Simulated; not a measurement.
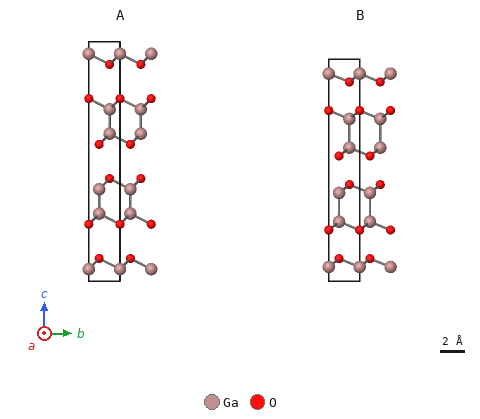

Two geometries of solid GaO (a generated structure, set up in R-3m) (coarse preliminary run), drawn at one scale. One is the start of a relaxation, the other its converged end. A ball-and-stick model of the conventional cell (3 times the calculation's cell), repeated 1 × 2 × 1 with one cell outlined, seen along the a axis. Lengths and directions refer to the drawn axes.

Level of theory: DFT PBEsol, scalar-relativistic, plane waves, PAW. (plane-wave cutoff 420 eV; k-point mesh 6 × 6 × 6; occupations gaussian; smearing width 0.1 eV; no spin polarisation; cell and atoms relaxed; force threshold 0.05 eV/Å; at most 80 steps)

**Which geometry has the lower energy?**

Structure B is the relaxed one. The largest moves relative to the cell, 0.27 Å, are those of Ga atoms. By element the largest moves are Ga 0.27 Å, O 0.13 Å. The volume changes by −9.3 %, with a = b 3.108 → 3.075 Å (−1.1 %), c 20.674 → 19.149 Å (−7.4 %). Near-neighbour distances that change, for instance: Ga–Ga 2.101 → 2.480 Å, Ga–O 2.016 → 1.915 Å. Bond angles that change, for instance: Ga–O–Ga 100.9° → 106.8°, O–Ga–O 100.9° → 106.8°, Ga–Ga–O 117.1° → 112.0°. The space group stays R-3m (No. 166). The energy falls by 295 meV per atom in 7 accepted moves (9 points after the start). Largest force component: 6.7 eV/Å at the start, 0.011 eV/Å at the end. Pressure: −2.85 GPa at the start and −0.02 GPa at the end. The SCF was repeated twice at an unchanged geometry on a basis and grid sized afresh for the cell, which shifted the energy by 2.4 meV per atom at most.

Timing: the PBEsol cell relaxation behind this (4 atoms in its input) took 6.8 s of wall time on 2 threads of Intel Xeon 6975P-C (Granite Rapids), with a peak memory of 0.43 GiB. The command was `dft run input.yaml --threads 2 --pin off --max-ram 7168MiB --backend cpu --events-out ev --progress --plain --runs-dir out`. The host was shared with other jobs. The program was a development build.
